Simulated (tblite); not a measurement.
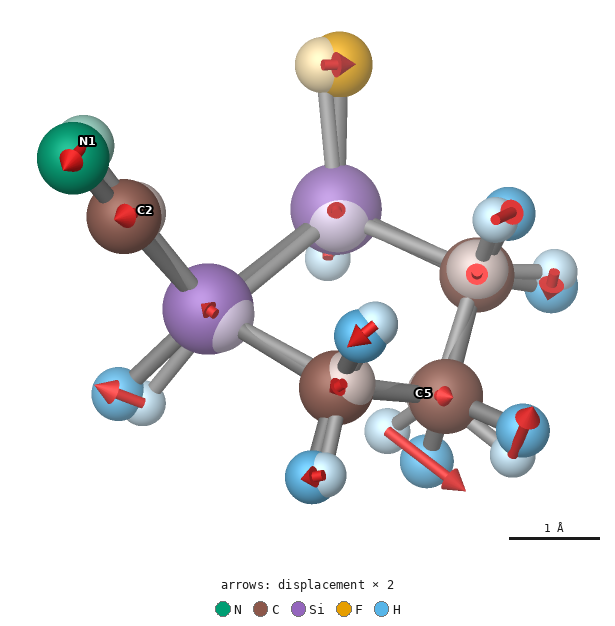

This is a relaxation of C4H8FNSi2. The starting structure is drawn faded, the final one solid; red arrows show the displacements, magnified 2 times. The two geometries are superimposed by the best rigid fit.

The picture is a ball-and-stick view, seen from a free direction.

Level of theory: GFN2-xTB geometry optimisation, gas phase (tblite). 

Question: What did the optimiser do to the structure, and how much energy did it gain?

Answer: The energy falls by 70.2 kJ/mol in 62 geometry steps. The atom that moves furthest after the best rigid fit is an H atom (0.58 Å). By element the largest moves are H 0.58 Å, N 0.30 Å, F 0.20 Å, C 0.19 Å, Si 0.11 Å. Among the contacts that change: C–Si 1.785 → 1.869 Å, Si–Si 2.239 → 2.310 Å, F–Si 1.673 → 1.618 Å, C–Si 1.884 → 1.919 Å. Among the angles between lasting bonds that change: F–Si–H 114.2° → 102.2°, Si–Si–H 111.8° → 122.4°, C–Si–H 115.0° → 104.4°. Among other motions, torsion angles change about C–C by about 20°, C–C by about 20°.

Cost: the GFN2-xTB geometry optimisation behind this (16 atoms in its input) took 0.5 s of wall time on one thread of Arm Neoverse V1, with a peak memory of 0.18 GiB. The host was shared with other jobs.
